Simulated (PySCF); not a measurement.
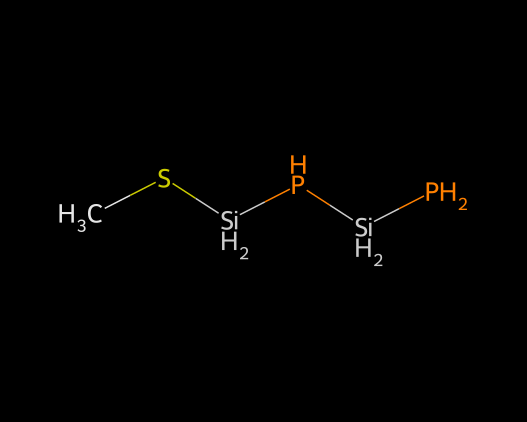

A structural formula.

> Transcribe the drawing into SMILES.

CS[SiH2]P[SiH2]P

> Give the formula, hydrogens included.

CH10P2SSi2.

> An optimisation with GFN2-xTB gave a structure of which point group?

C1. Other conformers may differ.

The parts below concern this one geometry. Atoms keep their numbers from picture to picture. The computed structure is the end point of a GFN2-xTB optimisation. No frequency run is at hand to confirm it as a minimum.

Shape

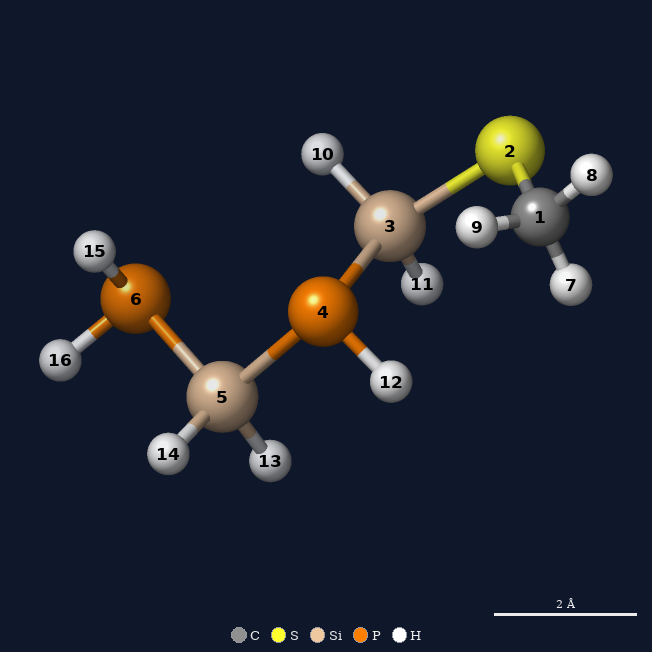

The atoms are numbered. No frequency run is at hand to confirm it as a minimum.

> What is the geometry at Si5?

Si5 has 4 neighbours (P4 at 2.24, P6 at 2.24, H13 at 1.47, H14 at 1.47 Å); the arrangement is tetrahedral.

> Describe the coordination of atom 1.

C1 has 4 neighbours (S2 at 1.82, H7 at 1.09, H8 at 1.08, H9 at 1.09 Å); the arrangement is tetrahedral.

> What is the geometry at S2?

S2 has 2 neighbours (C1 at 1.82, Si3 at 2.14 Å); the arrangement is bent.

> How are the neighbours of atom 3 arranged?

Si3 has 4 neighbours (S2 at 2.14, P4 at 2.24, H10 at 1.46, H11 at 1.47 Å); the arrangement is tetrahedral.

> What is the dihedral angle Si3–P4–Si5–P6?

53° in size, that is gauche.

Dipole moment

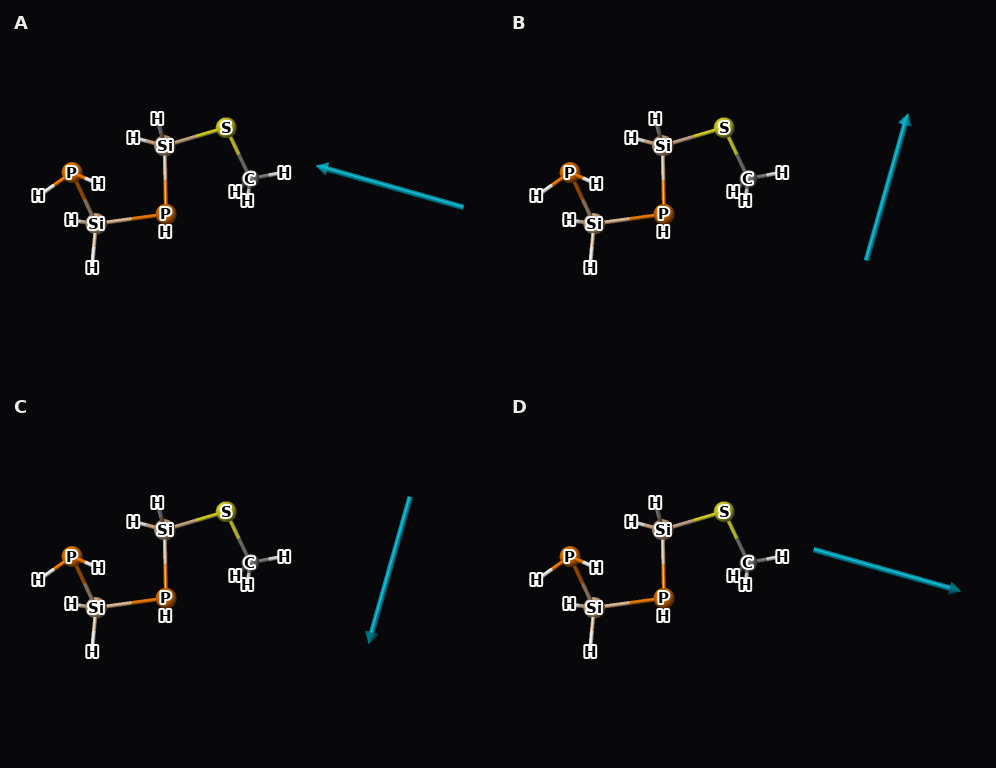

The same molecule four times, each with an arrow. No frequency run is at hand to confirm it as a minimum. Properties computed with B3LYP/def2-SVPD, gas phase (PySCF 2.14.0).

> Which arrow points along the dipole moment, from the negative to the positive end?

C. The dipole moment is 1.99 D.

Polarisability

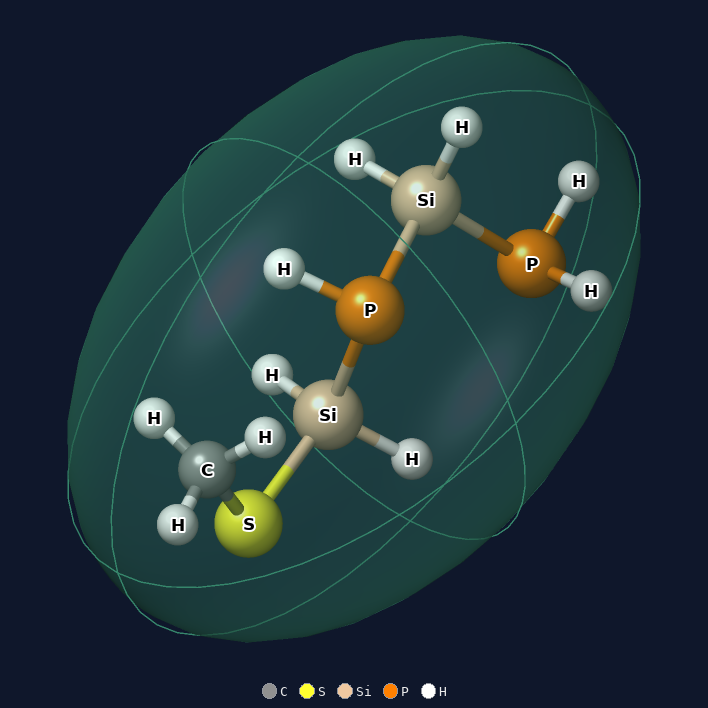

The ellipsoid shows the static dipole polarisability: its half-axes are proportional to the principal values. No frequency run is at hand to confirm it as a minimum. Level of theory: B3LYP/def2-SVPD (PySCF 2.14.0).

> How large and how anisotropic is the polarisability?

Principal values 112.3, 139.3, 185.3 bohr³; mean 145.6 bohr³ (21.58 Å³); anisotropy 64.0 bohr³, so the longest axis is 1.65 times the shortest.

Excitation

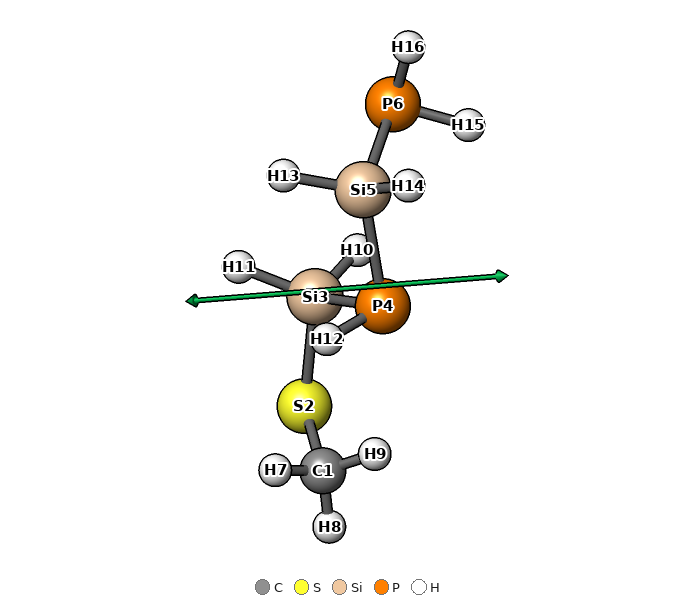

The double arrow shows the direction of the transition dipole to excited singlet state 6 (its length means nothing). No frequency run is at hand to confirm it as a minimum. Properties computed with TDDFT B3LYP/def2-SVPD, vertical, gas phase, core orbitals frozen in the response (PySCF 2.14.0).

> Give its energy, strength and character.

5.82 eV (213 nm), oscillator strength 0.028, mainly HOMO−1 → LUMO+1 (weight 0.74); transition dipole 1.13 D.

The geometry is semi-empirical. Around P, Si such bond lengths and angles can be off by a tenth of an ångström or more and by several degrees, and values that hang on the shape move with them.

Time and hardware: the TDDFT B3LYP/def2-SVPD run behind this (16 atoms in its input) took 76 s of wall time on one thread of Arm Neoverse N1, with a peak memory of 0.84 GiB. The host was shared with other jobs.
